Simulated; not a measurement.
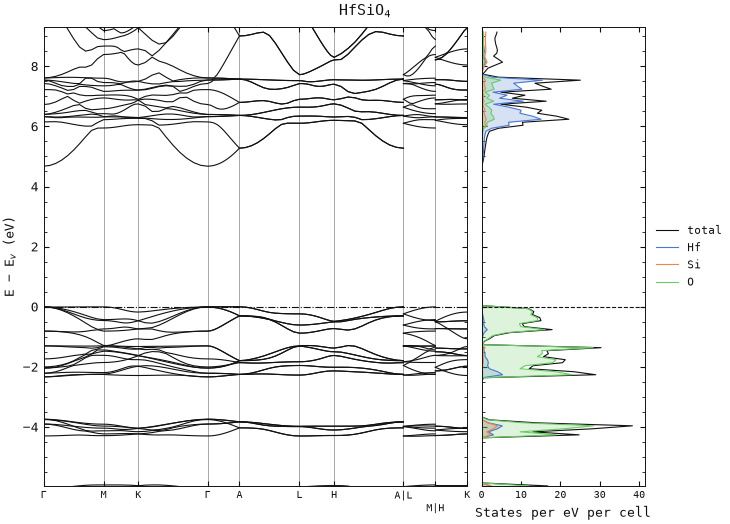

Band structure and density of states. Energies are counted from the top of the valence band. The partial curves are projected on Löwdin-orthogonalised atomic shells.

**Which Bravais lattice do the labels of the path belong to?**

A hexagonal (primitive) lattice: the path Γ–M–K–Γ–A–L–H–A|L–M|H–K runs through the special points of its Brillouin zone.

System: HfSiO₄, space group P6_3mc (No. 186), 12 atoms in the cell.

Level of theory: DFT LDA, scalar-relativistic, plane waves, PAW, no spin polarisation, 6×6×4 k mesh.

**Metal, semiconductor or insulator, and what is the gap?**

The bands leave a gap. The gap along this path is 4.68 eV and direct: both edges lie at Γ.

**How much do the top valence band and the lowest conduction band disperse along the path?**

The top valence band spans 0.5 eV and the lowest conduction band 1.5 eV.

**How wide is the upper valence band?**

The upper group of valence states starts about 2.4 eV under the valence-band top, with a gap beneath it; it holds about 32 electrons a cell.

**Which states form the top of the valence band?**

By projected weight, the top eV of the valence band is O almost alone.

The structure is an invented one, so it need not be a known or stable phase. Spin-orbit coupling is left out, which matters for Hf.

Run time: the LDA single point behind this (12 atoms in its input) took 6.5 min of wall time on one thread of Intel Xeon at 2.5 GHz (Skylake/Cascade Lake), with a peak memory of 1.3 GiB. Launch command: `dft run input.yaml --threads 1 --pin off --max-ram 2560MiB --backend cpu --events-out ev --progress --plain --runs-dir out`. The host was shared, and the program was a development build.
